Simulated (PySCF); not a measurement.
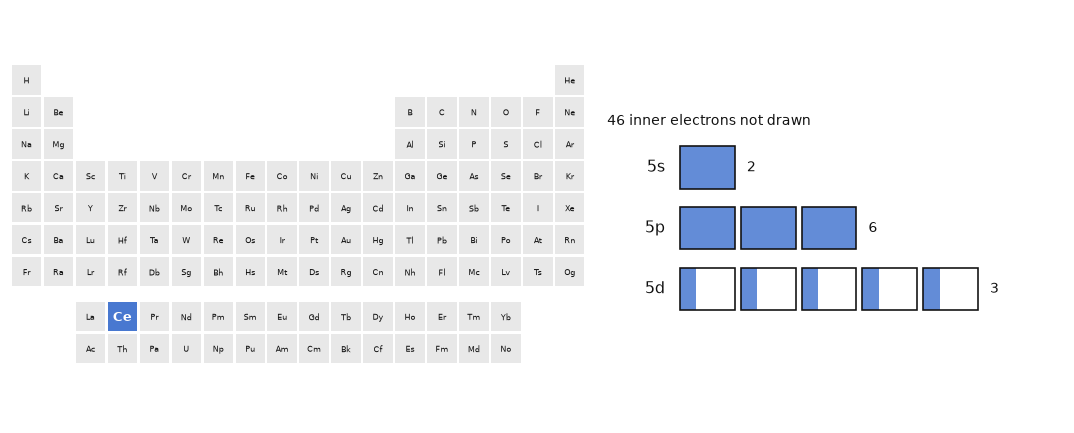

*Left, the place of cerium in the periodic table; right, the outer shells of the nominal configuration: a box for each of the 2l + 1 orbitals, shaded by the share of the shell that is filled, with the electron count at the right.*

**Atomic calculation for Ce⁺**

- system: Ce⁺, configuration 1s2 2s2 2p6 3s2 3p6 3d10 4s2 4p6 4d10 5s2 5p6 5d3, multiplicity 4.
- method: unrestricted PW91, cc-pVDZ-X2C, spin-free X2C-1e, Gaussian nucleus (PySCF)

### Input
```python
from pyscf import gto, scf, dft, mp, cc
import basis_set_exchange as bse
mol = gto.M(atom="Ce 0 0 0", charge=1, spin=3, symmetry="D2h",
            basis=gto.basis.parse(bse.get_basis("cc-pVDZ-X2C", elements=["Ce"], fmt="nwchem")),
            nucmod="G")
mf = dft.UKS(mol, xc="PW91,PW91").sfx2c1e()
mf.irrep_nelec = {'Ag': (9, 9), 'B1g': (3, 2), 'B2g': (3, 2), 'B3g': (3, 2), 'B1u': (4, 4), 'B2u': (4, 4), 'B3u': (4, 4)}
mf.kernel()
```

The script is an equivalent of what the driver set up; the driver started from orbitals of its own, so the log can be shorter than this script's would be, and it computed the properties (radii, ⟨L²⟩, response) afterwards. It held the occupations shell by shell, which the script's counts by irreducible representation don't always enforce.

### Output (extracts)
```
damping factor = 0
level_shift factor = 0
DIIS = <class 'pyscf.scf.diis.CDIIS'>
diis_start_cycle = 1
diis_space = 10
diis_damp = 0
SCF conv_tol = 1e-09
SCF conv_tol_grad = None
number electrons alpha = 30  beta = 27
XC functionals = PW91,PW91
    J. P. Perdew. In P. Ziesche and H. Eschrig, editors, Proceedings of the 75. WE-Heraeus-Seminar and 21st Annual International Symposium on Electronic Structure of Solids, 11. Berlin, 1991. Akademie Verlag.
    J. P. Perdew, J. A. Chevary, S. H. Vosko, K. A. Jackson, M. R. Pederson, D. J. Singh, and C. Fiolhais.,  Phys. Rev. B 46, 6671 (1992)
    J. P. Perdew, J. A. Chevary, S. H. Vosko, K. A. Jackson, M. R. Pederson, D. J. Singh, and C. Fiolhais.,  Phys. Rev. B 48, 4978 (1993)
    J. P. Perdew. In P. Ziesche and H. Eschrig, editors, Proceedings of the 75. WE-Heraeus-Seminar and 21st Annual International Symposium on Electronic Structure of Solids, 11. Berlin, 1991. Akademie Verlag.
    J. P. Perdew, J. A. Chevary, S. H. Vosko, K. A. Jackson, M. R. Pederson, D. J. Singh, and C. Fiolhais.,  Phys. Rev. B 46, 6671 (1992)
    J. P. Perdew, J. A. Chevary, S. H. Vosko, K. A. Jackson, M. R. Pederson, D. J. Singh, and C. Fiolhais.,  Phys. Rev. B 48, 4978 (1993)
cycle= 1 E= -8860.01067663946  delta_E= -0.00716  |g|= 0.0392  |ddm|= 0.574
cycle= 2 E= -8860.01086096093  delta_E= -0.000184  |g|= 0.0356  |ddm|= 0.223
cycle= 3 E= -8860.01133233913  delta_E= -0.000471  |g|= 0.000735  |ddm|= 0.0963
cycle= 4 E= -8860.01133264644  delta_E= -3.07e-07  |g|= 0.000165  |ddm|= 0.00222
cycle= 5 E= -8860.01133266288  delta_E= -1.64e-08  |g|= 1.95e-05  |ddm|= 0.000524
cycle= 6 E= -8860.01133266315  delta_E= -2.66e-10  |g|= 5e-07  |ddm|= 5.1e-05
converged SCF energy = -8860.01133266315  <S^2> = 3.7526089  2S+1 = 4.0013042
```

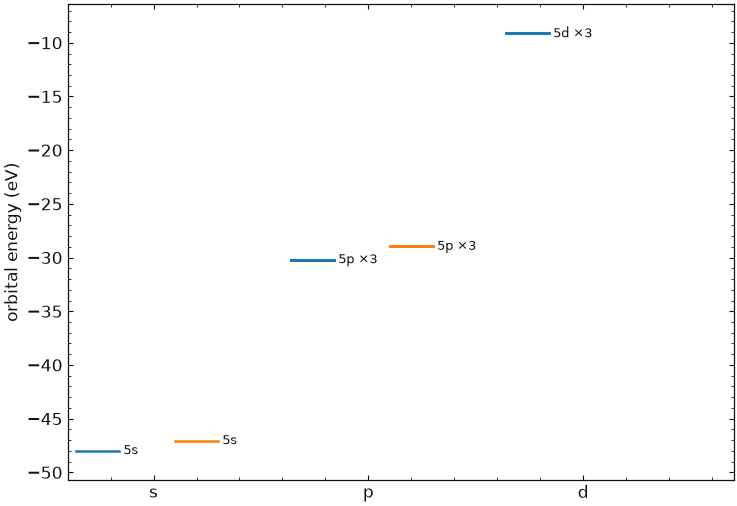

*Orbital energies of the mean field, from the top down to −48.0 eV, by angular momentum, α spin at the left of each column and β at the right; ×n counts the orbitals under one label. Empty levels that the record names by l alone aren't drawn.*

The highest filled orbital is 5d α at −9.12 eV, the lowest empty one f α at −15.7 eV.

### Key numbers

```tsv
quantity	value
outcome	converged
total energy	−8860.0113 hartree
⟨S²⟩	3.753
⟨L²⟩	12.02
SCF iterations	6
hardware	1 CPU thread, shared host
CPU time	3.1 s (integrals apart)
```

### Notes

The driver held the occupations shell by shell, and empty f levels lie below the filled 5d. This is not the ground configuration of the species.
